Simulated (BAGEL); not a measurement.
# AlGeH4Cl (SMILES [Cl][AlH][GeH3]): a chain of runs

Wanted: a single-point energy (HF/cc-pVDZ), then a single-point energy (NEVPT2(2,2)/cc-pVDZ) of AlGeH4Cl. 

The calculation is run with BAGEL 1.2.2.

2 further runs of the same task are left out: 2 set aside as unsound or not needed.

## 1. The molecule

The species is AlGeH4Cl (7 atoms), meant as a singlet with charge 0. SMILES: `[Cl][AlH][GeH3]`. The Al2–H4 distance was set to 3.634 Å, away from the relaxed value. At this shape a bond of the SMILES string is far longer than usual.

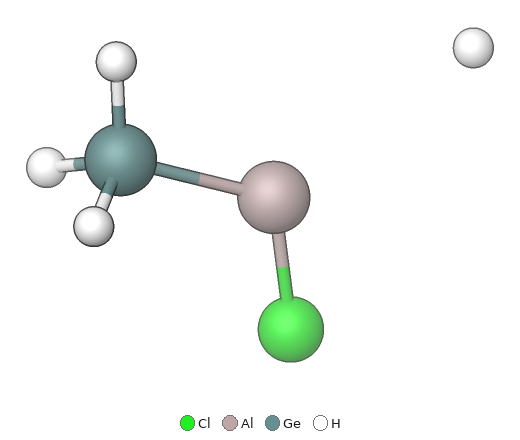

Viewed from a chosen angle; chlorine green, aluminium light grey, germanium teal, hydrogen white.

## 2. A single-point energy at HF/cc-pVDZ (density fitting with svp-jkfit) (run 1)

Input file hf.json:

```json
{ "bagel" : [

{
  "title" : "molecule",
  "basis" : "cc-pvdz.json",
  "df_basis" : "svp-jkfit",
  "angstrom" : true,
  "geometry" : [
    { "atom" : "Cl", "xyz" : [      -3.545674,       0.185296,      -0.563051 ] },
    { "atom" : "Al", "xyz" : [      -1.471774,       0.397796,      -0.291651 ] },
    { "atom" : "Ge", "xyz" : [      -0.545274,       2.672296,      -0.529451 ] },
    { "atom" : "H", "xyz" : [       0.379500,      -2.632000,       0.480000 ] },
    { "atom" : "H", "xyz" : [      -0.820674,       3.234996,      -1.936051 ] },
    { "atom" : "H", "xyz" : [      -1.190374,       3.638896,       0.480649 ] },
    { "atom" : "H", "xyz" : [       0.977326,       2.709796,      -0.303051 ] }
  ]
},

{ "title" : "hf" },

{ "title" : "print", "file" : "orbitals.molden", "orbitals" : true }

]}
```

The basis set cc-pVDZ is read from a file made from the Basis Set Exchange's data (not shown).

On the command line:

```bash
$ BAGEL_NUM_THREADS=1 BAGEL hf.json > hf.out
```

Output:

```text
* using 1 threads per process

  ===============================================================
  ===============================================================

  *** Geometry ***

  { "atom" : "Cl", "xyz" : [     -6.700353,      0.350159,     -1.064012 ] },
  { "atom" : "Al", "xyz" : [     -2.781250,      0.751725,     -0.551141 ] },
  { "atom" : "Ge", "xyz" : [     -1.030419,      5.049908,     -1.000517 ] },
  { "atom" : "H", "xyz" : [      0.717151,     -4.973759,      0.907069 ] },
  { "atom" : "H", "xyz" : [     -1.550849,      6.113256,     -3.658606 ] },
  { "atom" : "H", "xyz" : [     -2.249481,      6.876517,      0.908295 ] },
  { "atom" : "H", "xyz" : [      1.846878,      5.120772,     -0.572683 ] },

  Number of auxiliary basis functions:      594

  Since a DF basis is specified, we compute 2- and 3-index integrals:
    o Being stored without compression. Storage requirement is 0.033 GB

  Number of basis functions:       83
  Number of electrons      :       66

    * METHOD: MOLECULE                             0.37

  *** RHF ***

  === Nuclear Repulsion ===
   271.4721078966

      * DIIS with orbital gradients will be used.

  === RHF iteration (cc-pvdz.json) ===
      0      -2778.82320915          0.00905092           0.16
      1      -2778.91919111          0.00609444           0.15
      2      -2778.96145038          0.00134348           0.15
      3      -2778.96423615          0.00036494           0.15
      4      -2778.96449923          0.00010035           0.15
      5      -2778.96452183          0.00002177           0.15
      6      -2778.96452298          0.00000545           0.15
      7      -2778.96452304          0.00000176           0.15
      8      -2778.96452305          0.00000072           0.15
      9      -2778.96452305          0.00000013           0.15
     10      -2778.96452305          0.00000005           0.15
     11      -2778.96452305          0.00000002           0.15
     12      -2778.96452305          0.00000000           0.15
    * SCF iteration converged.

    * Permanent dipole moment:
           (    0.358363,    -1.908535,     0.366491) a.u.

    * METHOD: HF                                   2.26

    * METHOD: PRINT                                0.01

  ===============================================================
```

Run time: 2.8 s. Hardware: 1 thread of Arm Neoverse V2, shared host; peak memory 0.15 GiB.

## 3. A single-point energy at NEVPT2(2,2)/cc-pVDZ (density fitting with svp-jkfit) (run 2)

Input file input.json:

```json
{ "bagel" : [

{
  "title" : "molecule",
  "basis" : "cc-pvdz.json",
  "df_basis" : "svp-jkfit",
  "angstrom" : "true",
  "geometry" : [
    { "atom" : "Cl", "xyz" : [      -3.545674,       0.185296,      -0.563051 ] },
    { "atom" : "Al", "xyz" : [      -1.471774,       0.397796,      -0.291651 ] },
    { "atom" : "Ge", "xyz" : [      -0.545274,       2.672296,      -0.529451 ] },
    { "atom" : "H", "xyz" : [       0.379500,      -2.632000,       0.480000 ] },
    { "atom" : "H", "xyz" : [      -0.820674,       3.234996,      -1.936051 ] },
    { "atom" : "H", "xyz" : [      -1.190374,       3.638896,       0.480649 ] },
    { "atom" : "H", "xyz" : [       0.977326,       2.709796,      -0.303051 ] }
  ]
},

{
  "title" : "hf",
  "charge" : 0
},

{
  "title" : "nevpt2",
  "nstate" : 1,
  "nact" : 2,
  "nclosed" : 32,
  "charge" : 0,
  "active" : [33, 34],
  "maxiter" : 200,
  "natocc" : "true",
  "ncore" : 19
},

{
  "title" : "print",
  "file" : "orbitals.molden",
  "orbitals" : "true"
}

]}
```

The basis set cc-pVDZ is read from a file made from the Basis Set Exchange's data (not shown).

On the command line:

```bash
$ BAGEL_NUM_THREADS=1 BAGEL input.json > input.out
```

Output:

```text
* using 1 threads per process

  ===============================================================
  ===============================================================

  *** Geometry ***

  { "atom" : "Cl", "xyz" : [     -6.700353,      0.350159,     -1.064012 ] },
  { "atom" : "Al", "xyz" : [     -2.781250,      0.751725,     -0.551141 ] },
  { "atom" : "Ge", "xyz" : [     -1.030419,      5.049908,     -1.000517 ] },
  { "atom" : "H", "xyz" : [      0.717151,     -4.973759,      0.907069 ] },
  { "atom" : "H", "xyz" : [     -1.550849,      6.113256,     -3.658606 ] },
  { "atom" : "H", "xyz" : [     -2.249481,      6.876517,      0.908295 ] },
  { "atom" : "H", "xyz" : [      1.846878,      5.120772,     -0.572683 ] },

  Number of auxiliary basis functions:      594

  Since a DF basis is specified, we compute 2- and 3-index integrals:
    o Being stored without compression. Storage requirement is 0.033 GB

  Number of basis functions:       83
  Number of electrons      :       66

    * METHOD: MOLECULE                             0.38

  *** RHF ***

  === Nuclear Repulsion ===
   271.4721078966

      * DIIS with orbital gradients will be used.

  === RHF iteration (cc-pvdz.json) ===
      0      -2778.82320915          0.00905092           0.16
      1      -2778.91919111          0.00609444           0.15
      2      -2778.96145038          0.00134348           0.15
      3      -2778.96423615          0.00036494           0.15
      4      -2778.96449923          0.00010035           0.15
      5      -2778.96452183          0.00002177           0.15
      6      -2778.96452298          0.00000545           0.15
      7      -2778.96452304          0.00000176           0.15
      8      -2778.96452305          0.00000072           0.15
      9      -2778.96452305          0.00000013           0.15
     10      -2778.96452305          0.00000005           0.15
     11      -2778.96452305          0.00000002           0.15
     12      -2778.96452305          0.00000000           0.15
    * SCF iteration converged.

    * Permanent dipole moment:
           (    0.358363,    -1.908535,     0.366491) a.u.

    * METHOD: HF                                   2.28

    * freezing 19 orbitals
  ---------------------------
      CASSCF calculation
  ---------------------------

    ==== Active orbitals : =====
         Orbital 33
         Orbital 34
    ============================

    * nstate   :      1
    * nclosed  :     32
    * nact     :      2
    * nvirt    :     49
  === CASSCF iteration (cc-pvdz.json) ===

    * Using the second-order algorithm

      0  0     -2779.01959947     5.41e-03      0.04

      1  0     -2779.04897430     7.81e-04      0.76

      2  0     -2779.04956794     2.17e-04      0.71

      3  0     -2779.04960070     6.91e-05      0.75

      4  0     -2779.04960389     2.16e-05      0.70

      5  0     -2779.04960419     6.71e-06      0.71

      6  0     -2779.04960422     2.09e-06      0.70

      7  0     -2779.04960423     6.49e-07      0.71

      8  0     -2779.04960423     2.02e-07      0.66

      9  0     -2779.04960423     6.27e-08      0.64

     10  0     -2779.04960423     1.95e-08      0.59

     11  0     -2779.04960423     6.06e-09      0.60

    * Second-order optimization converged. *

     guess   0:   closed 1.                   open ..

  === FCI iteration ===

      0  0     -2778.94579420     8.00e-02      0.00
      1  0     -2779.04427814     1.98e-02      0.00
      2  0 *   -2779.04960423     2.29e-16      0.00

     * ci vector, state   0, <S^2> = 0.0000
       2.     0.8344904470
       .2    -0.5510224077

  === DF-NEVPT2 calculation ===

    * 3-index integral transformation done
    * assembly done

      NEVPT2 correlation energy:   -0.2965292166      0.13

          (+0)     -0.2738984925
          (+0)'    -0.0026912625
          (+1)     -0.0061514542
          (+1)'    -0.0000000000
          (+2)     -0.0000697442
          (-1)     -0.0133082702
          (-1)'     0.0000000000
          (-2)     -0.0004099931

      NEVPT2 total energy:       -2779.3461334444

    * METHOD: NEVPT2                               8.26

    * METHOD: PRINT                                0.01

  ===============================================================
```

Run time: 11 s. Hardware: 1 thread of Arm Neoverse V2, shared host; peak memory 0.15 GiB.

## 4. Results

```
                                quantity           value
         run 1, HF/cc-pVDZ: total energy  -2778.96452 Eh
        run 1, HF/cc-pVDZ: dipole moment          5.02 D
          run 1, HF/cc-pVDZ: HOMO energy        -7.25 eV
          run 1, HF/cc-pVDZ: LUMO energy        -1.22 eV
        run 1, HF/cc-pVDZ: HOMO–LUMO gap         6.04 eV
run 2, NEVPT2(2,2)/cc-pVDZ: total energy  -2779.34613 Eh
```
